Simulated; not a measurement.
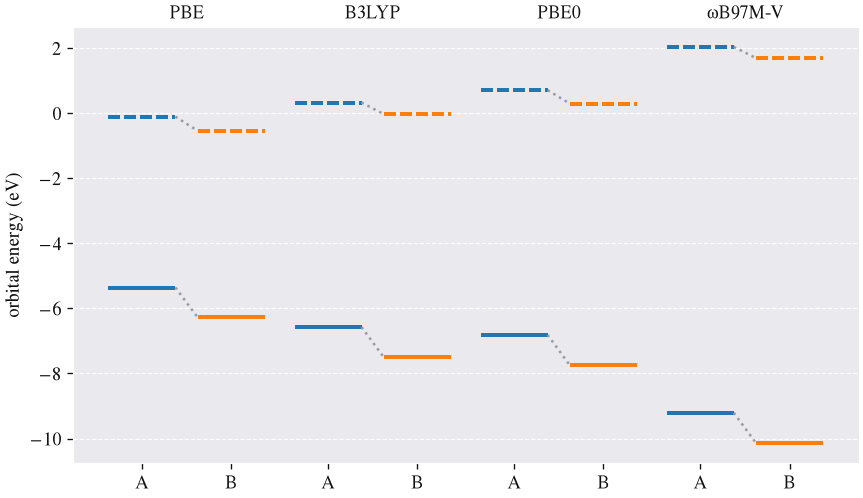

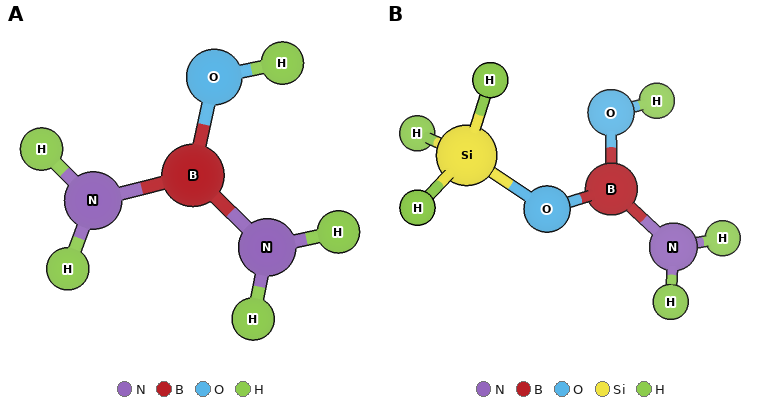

One change: A, BN₂H₅O (SMILES NB(N)O), becomes B, BSiNH₆O₂ (SMILES NB(O)O[SiH3]). NH₂ on B is replaced by SiH₃O (bound through O). HOMO (solid) and LUMO (dashed) computed in def2-TZVPP at PBE0-D4/def2-TZVP geometries, both minima by their frequencies, gas phase. Empty levels above zero depend strongly on the basis.

> What does the change do to HOMO and LUMO?

PBE: the HOMO falls by 0.92 eV, the LUMO falls by 0.44 eV, and the separation goes from 5.25 to 5.74 eV. B3LYP: the HOMO falls by 0.93 eV, the LUMO falls by 0.36 eV, and the separation goes from 6.90 to 7.47 eV. PBE0: the HOMO falls by 0.94 eV, the LUMO falls by 0.42 eV, and the separation goes from 7.52 to 8.04 eV. ωB97M-V: the HOMO falls by 0.94 eV, the LUMO falls by 0.35 eV, and the separation goes from 11.24 to 11.83 eV.

> Do the functionals agree on the effect?

They agree on the direction for both levels; the HOMO shift lies between −0.94 and −0.92 eV and the LUMO shift between −0.44 and −0.35 eV, while the separations themselves differ by up to 6.1 eV between functionals.

Caveats: one conformer of each flexible molecule.
